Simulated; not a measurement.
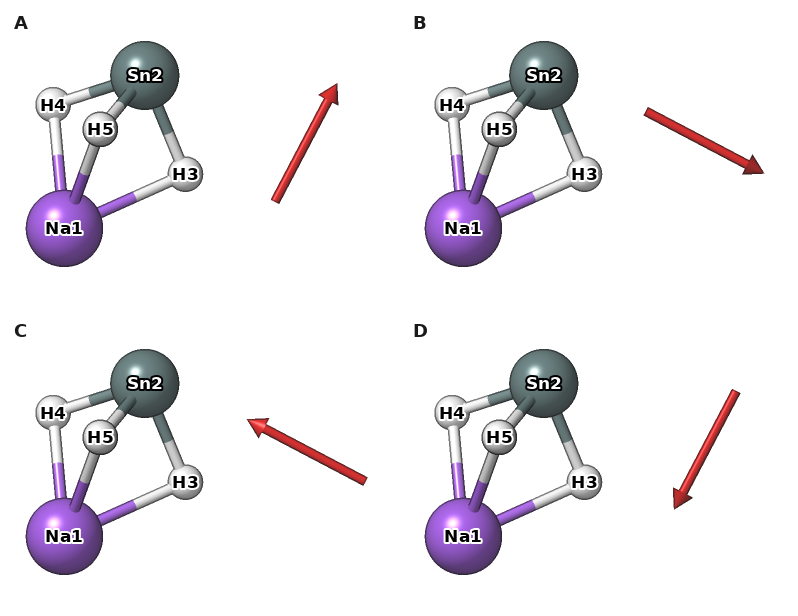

The same molecule four times, each with an arrow. The computed structure is the end point of a PBE-D4/def2-SVP optimisation. No frequency run is at hand to confirm it as a minimum. Level of theory: RKS PBE-D4/def2-SVP, core potentials on Sn.

**Which arrow points along the dipole moment, from the negative to the positive end?**

D. The dipole moment is 5.99 D; it points from the side of Sn2 to the side of Na1 (the outermost atoms at the two ends).

The run behind this (5 atoms in its input) needed 16 s of wall time on 2 threads of Arm Neoverse V2. The host was shared, and the program was a development build.
